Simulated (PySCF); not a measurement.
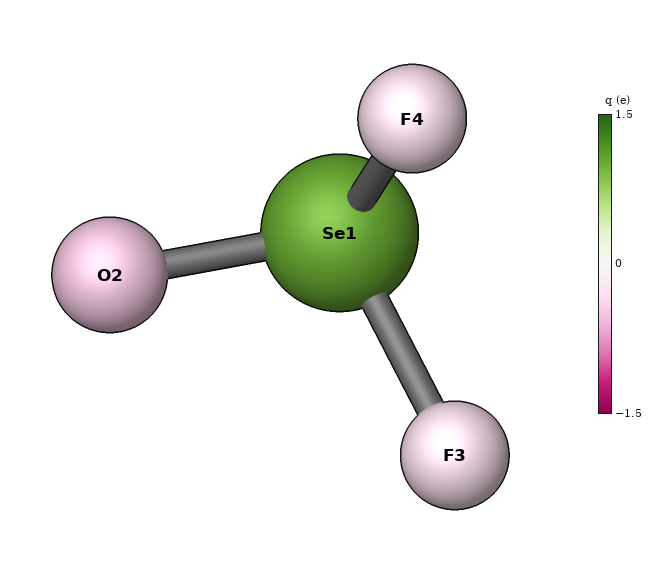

Atoms are coloured by their Mulliken charges. The geometry was computed by an optimisation with PBE0/def2-TZVP. Properties computed with RKS-based PBE0, Se def2-TZVP, O def2-TZVP, F def2-TZVP; non-relativistic; density fitting (PySCF 2.14.0).

Give the Mulliken charges atom by atom.

| atom | value (e) |
| --- | --- |
| Se1 | 1.01 |
| O2 | −0.45 |
| F3 | −0.28 |
| F4 | −0.28 |

Mulliken values depend strongly on the basis set and can even reverse the polarity of a bond.

Run time: the PySCF run behind this (4 atoms in its input) needed 40 s of wall time on 4 threads (processor not recorded).
